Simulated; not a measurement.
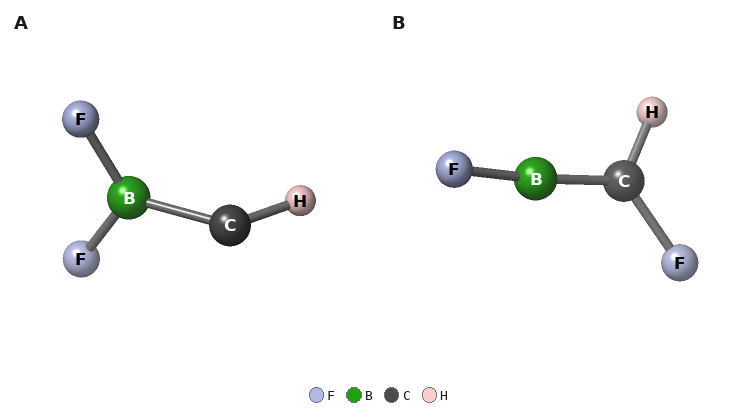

2 stationary structures of one formula. Geometries: PBE-D4/def2-SVP. Electronic energies: PBE-D4/def2-SVP, without zero-point energy. No frequency run is at hand to confirm each as a minimum.

**Which structure is the most stable?**

A is lowest (Cs); B lies 3.9 kcal/mol above it (Cs).

Of two timed runs behind this (inputs of 5 atoms), the shorter needed 13 s of wall time and the longer 43 s, on 2 threads of Intel Xeon Platinum 8488C. The hosts were shared with other jobs. The program was a development build.
